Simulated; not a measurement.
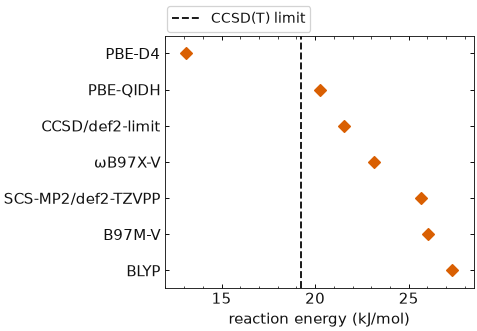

Electronic reaction energy of SiNH₄O₂F (N[Si](O)(O)F) + HBr (Br) → SiNH₃OBrF (N[Si](O)(F)Br) + H₂O (O) (SMILES in brackets) at several levels (functionals in def2-TZVPP unless a basis is named), isolated molecules at PBE0-D4 triple-zeta geometries, minima by their frequencies, no zero-point or thermal terms. The line is frozen-core CCSD(T) at the basis limit (MP2 extrapolated from triple and quadruple zeta, plus CCSD(T) less MP2 in a smaller set). PBE-QIDH holds a correlation term that converges slowly with the basis, so part of the distance to the limit is basis error. No dispersion term is added to PBE-QIDH and BLYP. The distance of SCS-MP2/def2-TZVPP to the limit includes basis error. The limit lies 7.5 kJ/mol from CCSD(T)/def2-TZVPP, so the line itself is uncertain by a part of that.

Which level comes closest to the line (CCSD(T) limit), and which misses most?

Closest PBE-QIDH (20.3 kJ/mol), against 19.3 kJ/mol; farthest BLYP (27.3 kJ/mol).

Give the values.

```csv
level,kJ/mol,less CCSD(T) limit
PBE-D4,13.1,−6.2
PBE-QIDH,20.3,1.0
CCSD/def2-limit,21.6,2.3
ωB97X-V,23.1,3.9
SCS-MP2/def2-TZVPP,25.7,6.4
B97M-V,26.1,6.8
BLYP,27.3,8.1
CCSD(T) limit,19.3,0.0
```

Caveats: no scalar relativity up to krypton; outer-core shells are correlated without core-valence functions, which makes the correlated values less sure.
